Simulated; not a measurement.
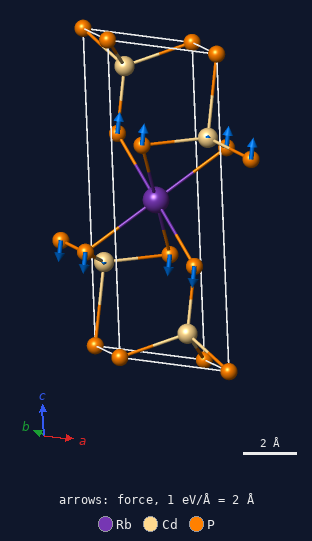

Starting geometry of crystalline RbCd4P3 (a generated structure, set up in R-3m) with the computed forces as blue arrows. Style: ball-and-stick. Shown: the cell of the calculation, slightly off an axis.

These are results of DFT, PAW plane waves, r2SCAN, not measurements.

Input
```yaml
crystal:
  lattice:
    - [4.414807, 0.0, 0.0]
    - [-2.207403, 3.82334, 0.0]
    - [-2.207403, 1.274447, 11.960025]
  atoms:
    - { symbol: Rb, position: [0.5, 0.5, 0.5] }
    - { symbol: Cd, position: [0.09027, 0.90973, 0.27081] }
    - { symbol: Cd, position: [0.90973, 0.09027, 0.72919] }
    - { symbol: Cd, position: [0.30177, 0.69823, 0.90531] }
    - { symbol: Cd, position: [0.69823, 0.30177, 0.09469] }
    - { symbol: P, position: [0.22904, 0.77096, 0.68712] }
    - { symbol: P, position: [0.77096, 0.22904, 0.31288] }
    - { symbol: P, position: [0.0, 0.0, 0.0] }
  symmetry: { tolerance: 0.0003 }
kpoints:
  mp_grid: { grid: [5, 5, 5], shift: [0, 0, 0] }
magnetization:
  spin_polarized: false
scf:
  occupations: { method: fermi_dirac }
hamiltonian:
  pseudopotentials: { kind: paw }
  xc: r2scan
basis:
  ecutwfc: 500
output:
  forces: true
  stress: true
  eigenvalues: true
relax:
  max_steps: 40
  cell: {}
```

Run as
```bash
dft run input.yaml --threads 1 --pin off --max-ram 2560MiB --backend cpu --events-out ev --progress --plain --runs-dir out
```

What follows when this structure is relaxed?

Answer. It isn't relaxed: the largest force vector, on P atoms, is 0.42 eV/Å. The final displacements follow the starting forces only in part (cosine between the two patterns 0.84). The largest moves relative to the cell, 0.13 Å, are those of P6 and P7. P6 goes along [1 −1 3]. By element the largest moves are P 0.13 Å, Cd 0.09 Å. Rb stays in place. The drawn cell changes as follows: a = b 4.415 → 4.380 Å (−0.8 %), c 12.229 → 12.479 Å (+2.1 %), α 79.6° → 79.9°, β 100.4° → 100.1°; the volume changes by +0.6 %. Among the contacts that change: Rb1–P6 3.392 → 3.497 Å, Cd4–P6 2.610 → 2.581 Å, Cd4–P8 2.789 → 2.763 Å, Cd2–P7 2.598 → 2.573 Å. Bond angles that change, for instance: P6–Rb1–P7 98.8° → 102.5°, P6–Rb1–P6 81.2° → 77.5°. The space group stays R-3m (No. 166). Over 4 accepted moves (6 points after the start) the energy falls by 8.3 meV per atom. Largest force component: 0.42 eV/Å at the start, 0.0077 eV/Å at the end. Pressure: −0.68 GPa at the start and −0.02 GPa at the end. The line search rejected the trial step at point 4 of the run, counted from 0. At 1 point the geometry stayed and the basis and grid were re-selected for the new cell (energy shift of 0.1 meV per atom at most each time). The run took roughly 3 core-minutes on a shared host.
